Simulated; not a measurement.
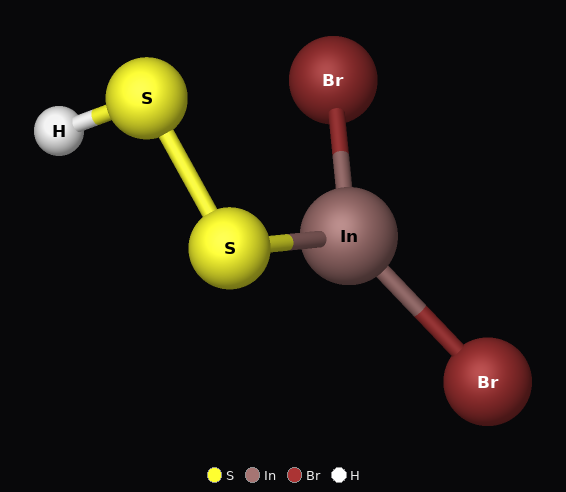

The structure as it stands in the input.

Input file:

```yaml
crystal:
  periodic: [false, false, false]
  atoms:
    - {symbol: S, position_ang: [0.923012, 1.888002, 0.957822]}
    - {symbol: S, position_ang: [0.199428, 0.078402, 1.615964]}
    - {symbol: In, position_ang: [-0.156476, -1.092781, -0.435464]}
    - {symbol: Br, position_ang: [-0.828784, -3.450784, -0.409981]}
    - {symbol: Br, position_ang: [0.114124, 0.038741, -2.588113]}
    - {symbol: H, position_ang: [-0.251304, 2.538419, 0.859774]}
basis:
  gaussian: {orbitals: def2-SVP}
hamiltonian: {xc: {name: PBE}}
md: {timestep: 0.5 fs, n_steps: 50, ensemble: nve, temperature: 1500, initial_velocities: maxwell_boltzmann, seed: 322}
```

Command:

```sh
dft run in.yaml --threads 2 --pin off --events-out ev --progress --plain --max-ram 32768MiB --backend cpu
```

Result (its end):

```
mean field -166903.04390648 eV, -6133.5737326166 hartree, gradient 2.1e-5 eV, S^2 0.000000; 1 other end points of the search recorded, 0 dependent functions left out
the calculation of the forces begins
reference -166903.04394899 eV, -6133.5737341788 hartree; 62, 62 occupied and 69, 69 virtual orbitals, 1474 factors
md step    50: t =    25.00 fs  T =  1183.5 K  F+E_penalty+E_count = -166903.04390648 eV  E_kin = 0.611941 eV  conserved = -166902.43196557 eV  (28 SCF iters)
Total energy: -166903.04394899 eV, -6133.5737341788 hartree
Atom 0 at     0.996320     2.008238     1.084101 Å, force     0.648217    -1.397023     0.433861 eV/Å
Atom 1 at     0.286931     0.007023     1.707372 Å, force    -0.091385     0.984122    -1.096101 eV/Å
Atom 2 at    -0.270664    -1.085932    -0.535836 Å, force     0.386817    -0.197498     0.995579 eV/Å
Atom 3 at    -0.800581    -3.569417    -0.284315 Å, force     0.006409     0.433901    -0.141421 eV/Å
Atom 4 at     0.184055     0.127015    -2.655029 Å, force    -0.082986     0.036144    -0.147354 eV/Å
Atom 5 at    -0.138285     2.610904     0.712040 Å, force    -0.867072     0.140354    -0.044565 eV/Å
Dipole moment:    -0.201528     0.322470    -0.031010 e Å
```

Self-consistency was reached.

The run behind this (6 atoms in its input) took 2 min of wall time on 2 threads of AMD EPYC 7R13. The host was shared, so the time is rough. The program was a development build.
